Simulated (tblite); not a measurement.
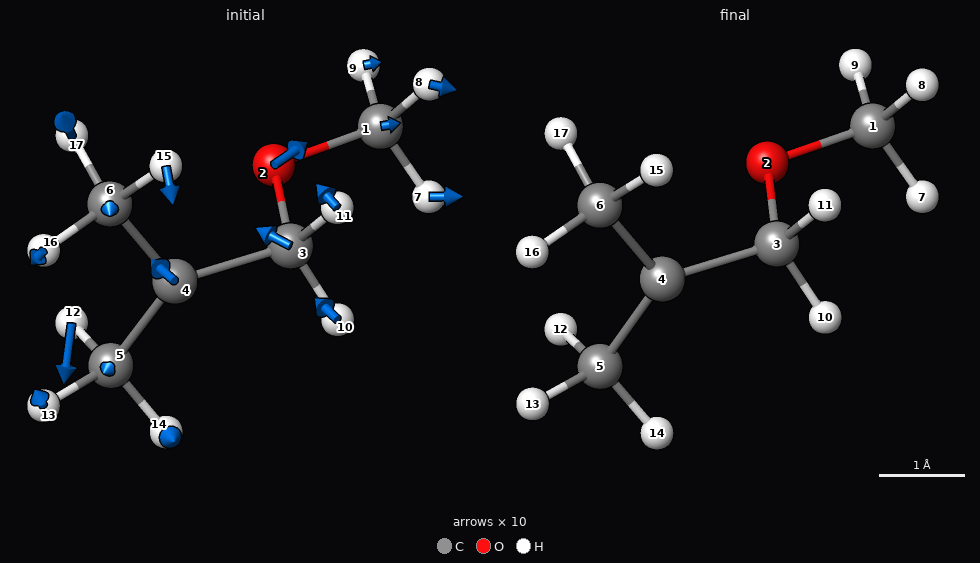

The structure of C$_{5}$H$_{11}$O (multiplicity 2) before (left) and after (right) a relaxation, at one scale. The blue arrows give the displacements, 10 times their true length.

Style: ball-and-stick. Shown from a free direction.

All numbers below come from tblite 0.8.0, GFN2-xTB geometry optimisation, gas phase. 

### Describe what moved and what it gained.

Over 30 geometry steps the energy falls by 0.066 eV. The largest move after the best rigid fit is that of H17, 0.080 Å. Largest moves by element: H 0.080 Å, O 0.065 Å, C 0.058 Å. Among the contacts that change: C1–O2 1.435 → 1.399 Å, C3–C4 1.505 → 1.484 Å, C1–H7 1.087 → 1.098 Å, O2–C3 1.422 → 1.433 Å. Among the angles between lasting bonds that change: O2–C3–C4 106.9° → 109.9°, O2–C3–H10 111.4° → 108.4°, C1–O2–C3 110.7° → 112.9°. The run took 0.12 s on 1 thread of Arm Neoverse V2, on a shared host.
